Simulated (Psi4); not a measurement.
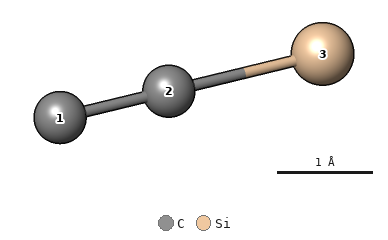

Fig. 1: The structure as given in the input (ball-and-stick view, seen at a tilt; atoms are numbered from 1 in the order of the input). Bond lengths as drawn: C–C 1.26 Å and C–Si 1.78 Å.

**Polarizability calculation, with input and output: C2Si**

C2Si (Silicon dicarbide), computed with HF/cc-pVDZ-F12, UHF (Psi4 1.11).

The geometry comes from this level: GFN2-xTB.

The program's output
```
Psi4 1.11 release

   => Loading Basis Set <=

    Name: CC-PVDZ-F12
    Role: ORBITAL
    Keyword: BASIS

         ---------------------------------------------------------
                                   SCF
                              UHF Reference
                        1 Threads,   1525 MiB Core
         ---------------------------------------------------------

  ==> Geometry <==

    Molecular point group: c1
    Full point group: Cs

    Geometry (in Angstrom), charge = 0, multiplicity = 1:

       Center              X                  Y                   Z               Mass
    ------------   -----------------  -----------------  -----------------  -----------------
         C           -1.649791117279     0.995592521215    -0.000000000000    12.000000000000
         C           -0.572134108203     0.344718386386    -0.000000000000    12.000000000000
         SI           0.953039022094    -0.574892702074     0.000000000000    27.976926534650

  Running in c1 symmetry.

  Rotational constants: A = 6591802.90246  B =      0.19934  C =      0.19934 [cm^-1]
  Rotational constants: A = 197617279478.09720  B =   5976.03619  C =   5976.03601 [MHz]
  Nuclear repulsion =   54.713062063293620

  Charge       = 0
  Multiplicity = 1
  Electrons    = 26
  Nalpha       = 13
  Nbeta        = 13

  ==> Algorithm <==

  SCF Algorithm Type is DF.
  DIIS enabled.
  MOM disabled.
  Fractional occupation disabled.
  Guess Type is SAD.
  Energy threshold   = 1.00e-06
  Density threshold  = 1.00e-06
  Integral threshold = 1.00e-12

  ==> Primary Basis <==

  -AO BASIS SET INFORMATION:
    Name                   = CC-PVDZ-F12
    Blend                  = CC-PVDZ-F12
    Total number of shells = 39
    Number of primitives   = 119
    Number of AO           = 106
    Number of SO           = 99
    Maximum AM             = 2
    Spherical Harmonics    = TRUE

  -Contraction Scheme:
    Atom   Type   All Primitives // Shells:
   ------ ------ --------------------------
       1     C     19s 6p 2d // 5s 5p 2d
       2     C     19s 6p 2d // 5s 5p 2d
       3    SI     42s 20p 3d // 6s 6p 3d

   => Loading Basis Set <=

    Name: (CC-PVDZ-F12 AUX)
    Role: JKFIT
    Keyword: DF_BASIS_SCF

  ==> Integral Setup <==

  DFHelper Memory: AOs need 0.023 GiB; user supplied 1.118 GiB.
  SCF_SUBTYPE=INCORE selected. In-core MEM_DF algorithm will be used.
  Using in-core AOs.

  ==> MemDFJK: Density-Fitted J/K Matrices <==

    J tasked:                   Yes
    K tasked:                   Yes
    wK tasked:                   No
    Memory [MiB]:              1144
    Algorithm:                 Core
    Schwarz Cutoff:           1E-12
    Mask sparsity (%):       0.5306
    Fitting Condition:        1E-10

   => Auxiliary Basis Set <=

  -AO BASIS SET INFORMATION:
    Name                   = (CC-PVDZ-F12 AUX)
    Blend                  = DEF2-UNIVERSAL-JKFIT
    Total number of shells = 88
    Number of primitives   = 109
    Number of AO           = 333
    Number of SO           = 278
    Maximum AM             = 4
    Spherical Harmonics    = TRUE

  -Contraction Scheme:
    Atom   Type   All Primitives // Shells:
   ------ ------ --------------------------
       1     C     14s 10p 6d 2f 1g // 10s 8p 5d 1f 1g
       2     C     14s 10p 6d 2f 1g // 10s 8p 5d 1f 1g
       3    SI     16s 12p 10d 4f 1g // 13s 11p 9d 4f 1g

  Minimum eigenvalue in the overlap matrix is 2.3804517588E-04.
  Reciprocal condition number of the overlap matrix is 3.6094458235E-05.
    Using symmetric orthogonalization.

  ==> Pre-Iterations <==

  SCF Guess: Superposition of Atomic Densities via on-the-fly atomic UHF (no occupation information).

   -------------------------
    Irrep   Nso     Nmo
   -------------------------
     A         99      99
   -------------------------
    Total      99      99
   -------------------------

  ==> Iterations <==

                           Total Energy        Delta E     RMS |[F,P]|

   @DF-UHF iter SAD:  -363.27233754909702   -3.63272e+02   0.00000e+00
   @DF-UHF iter   1:  -364.40044728452693   -1.12811e+00   4.33923e-03 DIIS/ADIIS
   @DF-UHF iter   2:  -364.42994736955507   -2.95001e-02   3.83264e-03 DIIS/ADIIS
   @DF-UHF iter   3:  -364.52398521236381   -9.40378e-02   4.16104e-04 DIIS/ADIIS
   @DF-UHF iter   4:  -364.52540878917370   -1.42358e-03   1.86401e-04 DIIS/ADIIS
   @DF-UHF iter   5:  -364.52563330823227   -2.24519e-04   5.38040e-05 DIIS
   @DF-UHF iter   6:  -364.52566416996410   -3.08617e-05   1.53751e-05 DIIS
   @DF-UHF iter   7:  -364.52566682214973   -2.65219e-06   2.63598e-06 DIIS
   @DF-UHF iter   8:  -364.52566690187825   -7.97285e-08   7.22691e-07 DIIS
  Energy and wave function converged.

  ==> Post-Iterations <==

   @Spin Contamination Metric:  -1.776356839E-14
   @S^2 Expected:                0.000000000E+00
   @S^2 Observed:               -1.776356839E-14
   @S   Expected:                0.000000000E+00
   @S   Observed:                0.000000000E+00

    Orbital Energies [Eh]
    ---------------------

    Alpha Occupied:

       1A    -68.885431     2A    -11.262468     3A    -11.195839
       4A     -6.227134     5A     -4.328190     6A     -4.328190
       7A     -4.326521     8A     -1.005299     9A     -0.735255
      10A     -0.475272    11A     -0.417027    12A     -0.383714
      13A     -0.383714

    Alpha Virtual:

      14A     -0.026510    15A     -0.026510    16A      0.039477
      17A      0.055532    18A      0.055532    19A      0.056094
      20A      0.088354    21A      0.127716    22A      0.127716
      23A      0.153796    24A      0.159626    25A      0.159626
      26A      0.187729    27A      0.219047    28A      0.219048
      29A      0.227005    30A      0.276851    31A      0.344717
      32A      0.344717    33A      0.415584    34A      0.415584
      35A      0.429726    36A      0.465592    37A      0.505698
      38A      0.505698    39A      0.563231    40A      0.606493
      41A      0.606493    42A      0.689160    43A      0.689160
      44A      0.701521    45A      0.759155    46A      0.759155
      47A      0.800728    48A      0.887990    49A      0.941622
      50A      1.073494    51A      1.073494    52A      1.111582
      53A      1.124013    54A      1.124018    55A      1.198038
      56A      1.198038    57A      1.248600    58A      1.248600
      59A      1.447546    60A      1.451515    61A      1.451515
      62A      1.559482    63A      1.635661    64A      1.635661
      65A      1.751611    66A      2.300621    67A      2.300622
      68A      2.350099    69A      2.480975    70A      2.480975
      71A      2.592790    72A      2.776871    73A      2.953947
      74A      2.953947    75A      3.002027    76A      3.002027
      77A      3.219537    78A      3.219537    79A      3.220332
      80A      3.588118    81A      3.688876    82A      3.688876
      83A      4.271359    84A      5.592472    85A      5.592472
      86A      5.702528    87A      5.702528    88A      5.743501
      89A      5.956454    90A      9.184895    91A      9.241378
      92A      9.241378    93A      9.442718    94A      9.442718
      95A     10.265831    96A     11.127100    97A     16.509857
      98A     16.509857    99A     16.550459

    Beta Occupied:

       1A    -68.885431     2A    -11.262468     3A    -11.195839
       4A     -6.227134     5A     -4.328190     6A     -4.328190
       7A     -4.326521     8A     -1.005299     9A     -0.735255
      10A     -0.475272    11A     -0.417027    12A     -0.383714
      13A     -0.383714

    Beta Virtual:

      14A     -0.026510    15A     -0.026510    16A      0.039477
      17A      0.055532    18A      0.055532    19A      0.056094
      20A      0.088354    21A      0.127716    22A      0.127716
      23A      0.153796    24A      0.159626    25A      0.159626
      26A      0.187729    27A      0.219047    28A      0.219048
      29A      0.227005    30A      0.276851    31A      0.344717
      32A      0.344717    33A      0.415584    34A      0.415584
      35A      0.429726    36A      0.465592    37A      0.505698
      38A      0.505698    39A      0.563231    40A      0.606493
      41A      0.606493    42A      0.689160    43A      0.689160
      44A      0.701521    45A      0.759155    46A      0.759155
      47A      0.800728    48A      0.887990    49A      0.941622
      50A      1.073494    51A      1.073494    52A      1.111582
      53A      1.124013    54A      1.124018    55A      1.198038
      56A      1.198038    57A      1.248600    58A      1.248600
      59A      1.447546    60A      1.451515    61A      1.451515
      62A      1.559482    63A      1.635661    64A      1.635661
      65A      1.751611    66A      2.300621    67A      2.300622
      68A      2.350099    69A      2.480975    70A      2.480975
      71A      2.592790    72A      2.776871    73A      2.953947
      74A      2.953947    75A      3.002027    76A      3.002027
      77A      3.219537    78A      3.219537    79A      3.220332
      80A      3.588118    81A      3.688876    82A      3.688876
      83A      4.271359    84A      5.592472    85A      5.592472
      86A      5.702528    87A      5.702528    88A      5.743501
      89A      5.956454    90A      9.184895    91A      9.241378
      92A      9.241378    93A      9.442718    94A      9.442718
      95A     10.265831    96A     11.127100    97A     16.509857
      98A     16.509857    99A     16.550459

    Final Occupation by Irrep:
              A
    DOCC [    13 ]
    SOCC [     0 ]
    NA   [    13 ]
    NB   [    13 ]

  @DF-UHF Final Energy:  -364.52566690187825

   => Energetics <=

    Nuclear Repulsion Energy =             54.7130620632936200
    One-Electron Energy =                -610.5693349373430010
    Two-Electron Energy =                 191.3306059721710994
    Total Energy =                       -364.5256669018783100

  UHF NO Occupations:
  HONO-2 :   11  A 2.0000000
  HONO-1 :   12  A 2.0000000
  HONO-0 :   13  A 2.0000000
  LUNO+0 :   14  A 0.0000000
  LUNO+1 :   15  A 0.0000000
  LUNO+2 :   16  A 0.0000000
  LUNO+3 :   17  A 0.0000000

Computation Completed

Properties will be evaluated at   0.000000,   0.000000,   0.000000 [a0]

Properties computed using the HF density matrix

 Multipole Moments:

 ------------------------------------------------------------------------------------
     Multipole            Electronic (a.u.)      Nuclear  (a.u.)        Total (a.u.)
 ------------------------------------------------------------------------------------

 L = 1.  Multiply by 2.5417464519 to convert [e a0] to [Debye]
 Dipole X            :          1.8926207            0.0207775            1.9133982
 Dipole Y            :         -1.1417486           -0.0125334           -1.1542820
 Dipole Z            :         -0.0000001            0.0000000           -0.0000001
 Magnitude           :                                                    2.2346050

 ------------------------------------------------------------------------------------

         ---------------------------------------------------------
                       CPSCF Linear Response Solver
         ---------------------------------------------------------

   ==> Requested Responses <==

    Dipole polarizabilities

   ==> Coupled-Perturbed UHF Solver <==

    Maxiter             =         100
    Convergence         =   1.000E-06
    Number of equations =           6
   -----------------------------------------------------
     Iter   Residual RMS      Max RMS  Remain  Time [s]
   -----------------------------------------------------
    Guess      2.280e+00    2.341e+00       3         0
        1      9.706e-01    1.125e+00       3         0
        2      3.300e-01    3.963e-01       3         0
        3      1.162e-01    1.359e-01       3         0
        4      4.030e-02    5.437e-02       3         0
        5      2.045e-02    3.308e-02       3         1
        6      7.278e-03    1.084e-02       3         1
        7      2.061e-03    2.888e-03       3         1
        8      5.239e-04    7.119e-04       3         1
        9      1.351e-04    1.943e-04       3         1
       10      3.125e-05    4.936e-05       3         1
       11      6.300e-06    9.507e-06       2         1
       12      1.514e-06    2.013e-06       2         1
       13      7.074e-07    7.526e-07       0         2
   -----------------------------------------------------

    Solver has converged.

   ==> Response Properties <==

    => Dipole polarizabilities <=

              X          Y          Z
    ----- ---------- ---------- ----------
      X     70.82797  -19.68772   -0.00000
      Y    -19.68772   50.07925   -0.00000
      Z     -0.00000   -0.00000   38.19976

	total time  =          4 seconds =       0.07 minutes

    Psi4 run time: 0:00:03.39
```

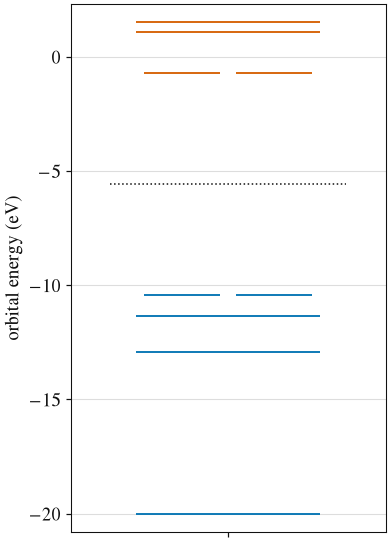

Fig. 2: Orbital energies near the frontier; the dotted line parts filled from empty levels, and levels within 0.02 eV of each other stand side by side. Highest filled −10.44 eV, lowest empty −0.72 eV, 9.72 eV apart.

This output came from the following input.

Input file (input.dat)
```
memory 1600 mb

molecule m {
  0 1
  C     -1.111830     0.737510    -0.522770
  C     -0.135170     0.089220    -0.063600
  Si     1.247000    -0.826740     0.586370
  symmetry c1
}

set {
  reference uhf
  print 2
}

energy_value, wavefunction = properties("hf/cc-pVDZ-F12", properties=['dipole_polarizabilities'], return_wfn=True)
```

Run as:
```bash
psi4 -n 1 input.dat output.dat
```

Results in brief

```tsv
quantity	value
outcome	converged
total energy	−364.525667 hartree
basis functions	99
HOMO	−10.44 eV
LUMO	−0.72 eV
dipole moment	5.68 D
hardware	1 thread of AMD EPYC (Zen 3), 24 GiB of memory available, shared host
wall time	4.8 s
peak memory	0.3 GiB
```

Notes

Settings chosen away from the usual ones: print set to 2.
